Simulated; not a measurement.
**GaSi (quartet): inputs that go wrong at distance Si1–Ga2 = 8.146 Å**

2 inputs are run for GaSi (quartet) as typed; the log has to tell whether the result can be used and what must change.

Method: the settings change from run to run; program: unnamed code, Gaussian basis.

23 further runs of the same task are left out: 2 for a known fault of the program, 18 that didn't finish, 3 set aside as unsound or not needed. Runs told in other sessions of the task aren't counted.

**1. The geometry**

The geometry derives from a PBE0/def2-TZVP stationary point (not a proven minimum). One bond is set to the value named and the two fragments are kept rigid. No spin-orbit coupling is included. The filled d shell of Ga may be among the frozen orbitals whatever the setting's name suggests.

2 atoms, charge 0, spin multiplicity 4.

Atoms are counted from 1 here; the program's logs count them from 0.

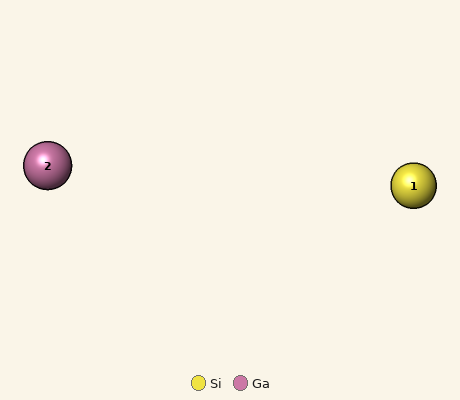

The structure; silicon yellow, gallium pink; atoms are numbered from 1 in the order of the file.

**2. Try 1**

File in.yaml:

```yaml
crystal:
  periodic: [false, false, false]
  atoms:
    - {symbol: Si, position_ang: [0.000000, 0.000000, 0.000000]}
    - {symbol: Ga, position_ang: [0.000000, 0.000000, 8.146000]}
basis:
  gaussian: {orbitals: cc-pVDZ}
magnetization: {spin_polarized: false, initial_magnetization: 3}
correlation: {active_space: {window: {electrons: 5, orbitals: 5}, places: [1, 2]}}
scf: {lower_state_search: full}
```

On the command line:

```bash
> dft run in.yaml --threads 1 --pin off --events-out ev --progress --plain --max-ram 2393MiB
```

The log of the run:

```text
Error: invalid value for `correlation.active_space`: name one of window, places and ras
```

Wall time 0.03 s (1 thread of Arm Neoverse V1, shared host).

What is wrong: The run was refused. The active space is defined twice. Fix: keep one definition.

**3. Try 2**

File in.yaml:

```yaml
crystal:
  periodic: [false, false, false]
  atoms:
    - {symbol: Si, position_ang: [0.000000, 0.000000, 0.000000]}
    - {symbol: Ga, position_ang: [0.000000, 0.000000, 8.146000]}
basis:
  gaussian: {orbitals: 6-31G, point_charges: [{charge: -1.00, position_ang: [4.885, 0.011, 0.742]}]}
magnetization: {spin_polarized: false, initial_magnetization: 3}
hamiltonian: {xc: r2scan}
correlation: {method: fic_mrcisd_q, electrons: outside_noble_gas, active_space: {window: {electrons: 5, orbitals: 5}}}
accuracy: high
scf: {lower_state_search: light}
```

Same command.

The log of the run:

```text
Error: invalid value for `correlation.active_space`: it starts from restricted Hartree–Fock orbitals; set hamiltonian.xc: hf without magnetization.spin_polarized
```

It took 0.03 s on 1 thread of Arm Neoverse V1, shared host.

**Diagnosis.** The run was refused. An active space is asked on a functional's orbitals. To mend it, start from Hartree-Fock.

**4. How the runs ended**

| try | level | ended | cause | time |
| --- | --- | --- | --- | --- |
| 1 | CASSCF(5,5)/cc-pVDZ | refused | the active space is defined twice | 0.03 s |
| 2 | MRCISD+Q(5,5)/6-31G | refused | an active space is asked on a functional's orbitals | 0.03 s |

2 refused.
